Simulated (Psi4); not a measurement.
**PH3 (phosphine) at DSD-PBEP86/aug-cc-pVTZ**

Aim: the energy change on altering one bond length of PH3 (phosphine) at DSD-PBEP86/aug-cc-pVTZ, from 2 runs. 

The calculation is run with Psi4 1.11.

4 further runs of the same task are left out: 1 that didn't finish, 3 set aside as unsound or not needed.

## (1) The structure to begin with

The species is PH3 (4 atoms), meant as a singlet with charge 0. As SMILES, `P`. The shape is that of a PBE0-D4/def2-TZVP optimisation.

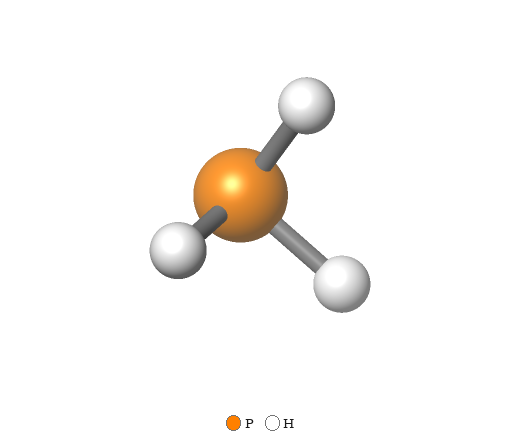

The structure, seen from a chosen angle (phosphorus orange, hydrogen white).

## (2) A single-point energy at DSD-PBEP86/aug-cc-pVTZ

Contents of input.dat:

```
memory 1600 MB

molecule {
  0 1
  P
  H 1 1.419782
  H 1 1.419768 2 93.0914
  H 1 1.419738 3 93.10704 2 -93.27822
  symmetry c1
}

set basis aug-cc-pVTZ
set puream true
set e_convergence 1e-09
set d_convergence 1e-08
set scf_type pk
set dft_radial_points 99
set dft_spherical_points 590
set num_frozen_docc 5

E = energy("dsd-pbep86")
```

Command:

```bash
$ psi4 -i input.dat -o output.dat -n 1
```

output.dat:

```text
Psi4 1.11 release

  Memory set to   1.490 GiB by Python driver.

   => Loading Basis Set <=

    Name: AUG-CC-PVTZ
    Role: ORBITAL
    Keyword: BASIS

         ---------------------------------------------------------
                                   SCF
                              RKS Reference
                        1 Threads,   1525 MiB Core
         ---------------------------------------------------------

  ==> Geometry <==

    Molecular point group: c1
    Full point group: C1

    Geometry (in Angstrom), charge = 0, multiplicity = 1:

       Center              X                  Y                   Z               Mass
    ------------   -----------------  -----------------  -----------------  -----------------
         P           -0.041956533481    -0.039619341630    -0.037542032593    30.973761998420
         H           -0.041956533481    -0.039619341630     1.382239967407     1.007825032230
         H           -0.041956533481     1.378082578210    -0.114108606940     1.007825032230
         H            1.373374670687    -0.120831188417    -0.114341818353     1.007825032230

  Running in c1 symmetry.

  Rotational constants: A =      4.44589  B =      4.44523  C =      3.93621 [cm^-1]
  Rotational constants: A = 133284.41144  B = 133264.50797  C = 118004.63402 [MHz]
  Nuclear repulsion =   17.542619192579121

  Charge       = 0
  Multiplicity = 1
  Electrons    = 18
  Nalpha       = 9
  Nbeta        = 9

  ==> Algorithm <==

  SCF Algorithm Type is PK.
  DIIS enabled.
  MOM disabled.
  Fractional occupation disabled.
  Guess Type is SAD.
  Energy threshold   = 1.00e-09
  Density threshold  = 1.00e-08
  Integral threshold = 1.00e-12

  ==> Primary Basis <==

  Basis Set: AUG-CC-PVTZ
    Blend: AUG-CC-PVTZ
    Number of shells: 43
    Number of basis functions: 119
    Number of Cartesian functions: 134
    Spherical Harmonics?: true
    Max angular momentum: 3

  ==> DFT Potential <==

   => LibXC <=

    Version 7.1.2

   => Composite Functional: DSD-PBEP86 <=

    DSD-PBEP86 SCS Double Hybrid XC Functional (not dispersion corrected)

    Deriv               =              1
    GGA                 =           TRUE
    Meta                =          FALSE

    Exchange Hybrid     =           TRUE
    MP2 Hybrid          =           TRUE

   => Exchange Functionals <=

    0.2800     XC_GGA_X_PBE

   => Exact (HF) Exchange <=

    0.7200               HF

   => Correlation Functionals <=

    0.4400     XC_GGA_C_P86

   => MP2 Correlation <=

    MP2 SCS Hybrid      =           TRUE
    MP2 OS Alpha        =       0.510000
    MP2 SS Alpha        =       0.360000

   => LibXC Density Thresholds  <==

    XC_GGA_C_P86:  1.00E-15
    XC_GGA_X_PBE:  1.00E-15

   => Molecular Quadrature <=

    Radial Scheme          =       TREUTLER
    Pruning Scheme         =           NONE
    Nuclear Scheme         =       TREUTLER

    Blocking Scheme        =         OCTREE
    BS radius alpha        =              1
    Pruning alpha          =              1
    Radial Points          =             99
    Spherical Points       =            590
    Total Points           =         227383
    Total Blocks           =           1697
    Max Points             =            256
    Max Functions          =            119
    Weights Tolerance      =       1.00E-15

  ==> Integral Setup <==

  Using in-core PK algorithm.
   Calculation information:
      Number of atoms:                   4
      Number of AO shells:              43
      Number of primitives:             97
      Number of atomic orbitals:       134
      Number of basis functions:       119

      Integral cutoff                 1.00e-12
      Number of threads:                 1

  Performing in-core PK
  Using 50986740 doubles for integral storage.
  We computed 447931 shell quartets total.
  Whereas there are 447931 unique shell quartets.

  ==> DiskJK: Disk-Based J/K Matrices <==

    J tasked:                  Yes
    K tasked:                  Yes
    wK tasked:                  No
    Memory [MiB]:             1029
    Schwarz Cutoff:          1E-12

  Cached 14.3% of DFT collocation blocks in 0.113 [GiB].

  Minimum eigenvalue in the overlap matrix is 1.9594319229E-04.
  Reciprocal condition number of the overlap matrix is 2.3963098164E-05.
    Using symmetric orthogonalization.

  ==> Pre-Iterations <==

  SCF Guess: Superposition of Atomic Densities via on-the-fly atomic UHF (no occupation information).

   -------------------------
    Irrep   Nso     Nmo
   -------------------------
     A        119     119
   -------------------------
    Total     119     119
   -------------------------

  ==> Iterations <==

                        Total Energy        Delta E     RMS |[F,P]|

   @RKS iter SAD:  -342.41097471270206   -3.42411e+02   0.00000e+00
   @RKS iter   1:  -342.73300887461346   -3.22034e-01   1.87764e-03 DIIS/ADIIS
   @RKS iter   2:  -342.75861892395545   -2.56100e-02   8.27937e-04 DIIS/ADIIS
   @RKS iter   3:  -342.76301629083468   -4.39737e-03   1.04301e-04 DIIS/ADIIS
   @RKS iter   4:  -342.76331458028000   -2.98289e-04   1.63181e-05 DIIS
   @RKS iter   5:  -342.76332090645758   -6.32618e-06   3.19758e-06 DIIS
   @RKS iter   6:  -342.76332107113694   -1.64679e-07   5.00583e-07 DIIS
   @RKS iter   7:  -342.76332107673323   -5.59629e-09   8.65122e-08 DIIS
   @RKS iter   8:  -342.76332107677757   -4.43379e-11   1.14644e-08 DIIS
   @RKS iter   9:  -342.76332107678007   -2.50111e-12   1.22649e-09 DIIS
  Energy and wave function converged.

  ==> Post-Iterations <==

   Electrons on quadrature grid:
      Ntotal   =   18.0000001835 ; deviation = 1.835e-07

    Orbital Energies [Eh]
    ---------------------

    Doubly Occupied:

       1A    -78.943023     2A     -7.166299     3A     -5.149338
       4A     -5.149338     5A     -5.147223     6A     -0.788258
       7A     -0.476811     8A     -0.476773     9A     -0.355550

    Virtual:

      10A      0.017387    11A      0.046033    12A      0.046036
      13A      0.069178    14A      0.069559    15A      0.069570
      16A      0.115855    17A      0.134007    18A      0.134017
      19A      0.164678    20A      0.164682    21A      0.165934
      22A      0.249110    23A      0.249111    24A      0.263170
      25A      0.283375    26A      0.283379    27A      0.296428
      28A      0.301340    29A      0.301352    30A      0.307621
      31A      0.348134    32A      0.348136    33A      0.349807
      34A      0.508148    35A      0.508155    36A      0.509826
      37A      0.560860    38A      0.560865    39A      0.582958
      40A      0.602441    41A      0.616659    42A      0.676488
      43A      0.676504    44A      0.698575    45A      0.714556
      46A      0.714572    47A      0.731322    48A      0.731324
      49A      0.804349    50A      0.875880    51A      0.875882
      52A      0.913586    53A      0.923196    54A      0.950426
      55A      0.950441    56A      0.973657    57A      0.973707
      58A      0.980435    59A      1.093781    60A      1.093791
      61A      1.114552    62A      1.147746    63A      1.147753
      64A      1.190511    65A      1.190533    66A      1.220359
      67A      1.397275    68A      1.430026    69A      1.430055
      70A      1.438953    71A      1.544722    72A      1.544740
      73A      1.556223    74A      1.594278    75A      1.594284
      76A      1.703408    77A      1.703419    78A      1.710162
      79A      1.791300    80A      1.906205    81A      2.061026
      82A      2.061087    83A      2.074977    84A      2.175963
      85A      2.176056    86A      2.220607    87A      2.319167
      88A      2.319177    89A      2.577788    90A      2.788763
      91A      2.788802    92A      3.336568    93A      3.465936
      94A      3.465951    95A      3.795558    96A      3.795566
      97A      3.812061    98A      3.879600    99A      3.879603
     100A      4.006532   101A      4.016730   102A      4.016794
     103A      4.088240   104A      4.195296   105A      4.320279
     106A      4.320336   107A      4.352585   108A      4.400569
     109A      4.400605   110A      4.420359   111A      4.558079
     112A      4.626528   113A      4.626578   114A      4.686418
     115A      4.686449   116A      4.738473   117A      5.221973
     118A      5.221988   119A      8.281651

    Final Occupation by Irrep:
              A
    DOCC [     9 ]
    NA   [     9 ]
    NB   [     9 ]

  @RKS Final Energy:  -342.76332107678007

   => Energetics <=

    Nuclear Repulsion Energy =             17.5426191925791208
    One-Electron Energy =                -508.4093659493454993
    Two-Electron Energy =                 155.0048527943782801
    DFT Exchange-Correlation Energy =      -6.9014271143919927
    Empirical Dispersion Energy =           0.0000000000000000
    VV10 Nonlocal Energy =                  0.0000000000000000
    Total Energy =                       -342.7633210767800733

Computation Completed

Properties will be evaluated at   0.000000,   0.000000,   0.000000 [a0]

Properties computed using the SCF density matrix

 Multipole Moments:

 ------------------------------------------------------------------------------------
     Multipole            Electronic (a.u.)      Nuclear  (a.u.)        Total (a.u.)
 ------------------------------------------------------------------------------------

 L = 1.  Multiply by 2.5417464519 to convert [e a0] to [Debye]
 Dipole X            :         -1.0870080            1.2474339            0.1604259
 Dipole Y            :         -1.0265247            1.1779455            0.1514208
 Dipole Z            :         -0.9727435            1.1161838            0.1434404
 Magnitude           :                                                    0.2631347

 ------------------------------------------------------------------------------------

	total time  =         19 seconds =       0.32 minutes

   => Loading Basis Set <=

    Name: (AUG-CC-PVTZ AUX)
    Role: RIFIT
    Keyword: DF_BASIS_MP2

	 --------------------------------------------------------
	                          DF-MP2
	      2nd-Order Density-Fitted Moller-Plesset Theory
	              RMP2 Wavefunction,   1 Threads

	 --------------------------------------------------------

   => Auxiliary Basis Set <=

  Basis Set: (AUG-CC-PVTZ AUX)
    Blend: AUG-CC-PVTZ-RI
    Number of shells: 79
    Number of basis functions: 285
    Number of Cartesian functions: 356
    Spherical Harmonics?: true
    Max angular momentum: 4

	 --------------------------------------------------------
	                 NBF =   119, NAUX =   285
	 --------------------------------------------------------
	   CLASS    FOCC     OCC    AOCC    AVIR     VIR    FVIR
	   PAIRS       5       9       4     110     110       0
	 --------------------------------------------------------

	-----------------------------------------------------------
	 ==================> DF-MP2 Energies <====================
	-----------------------------------------------------------
	 Reference Energy          =    -342.7633210767800733 [Eh]
	 Singles Energy            =      -0.0000000000000000 [Eh]
	 Same-Spin Energy          =      -0.0329348220266959 [Eh]
	 Opposite-Spin Energy      =      -0.1629275151534682 [Eh]
	 Correlation Energy        =      -0.1958623371801641 [Eh]
	 Total Energy              =    -342.9591834139602611 [Eh]
	-----------------------------------------------------------
	 ================> DF-SCS-MP2 Energies <==================
	-----------------------------------------------------------
	 SCS Same-Spin Scale       =       0.3600000000000000 [-]
	 SCS Opposite-Spin Scale   =       0.5100000000000000 [-]
	 SCS Same-Spin Energy      =      -0.0118565359296105 [Eh]
	 SCS Opposite-Spin Energy  =      -0.0830930327282688 [Eh]
	 SCS Correlation Energy    =      -0.2064912921930605 [Eh]
	 SCS Total Energy          =    -342.9698123689731233 [Eh]
	-----------------------------------------------------------

    DSD-PBEP86 Energy Summary
    -------------------------
    DFT Reference Energy                  =  -342.7633210767800733
    Scaled MP2 Correlation                =    -0.0949495686578793
    @Final double-hybrid DFT total energy =  -342.8582706454379263

	total time  =          1 seconds =       0.02 minutes

    Psi4 run time: 0:00:19.94
```

Wall time 22 s (1 thread of Intel Xeon Platinum 8375C at 2.90GHz (Ice Lake), shared host); peak memory 0.9 GiB.

(Part 1 of 2 ends here.)
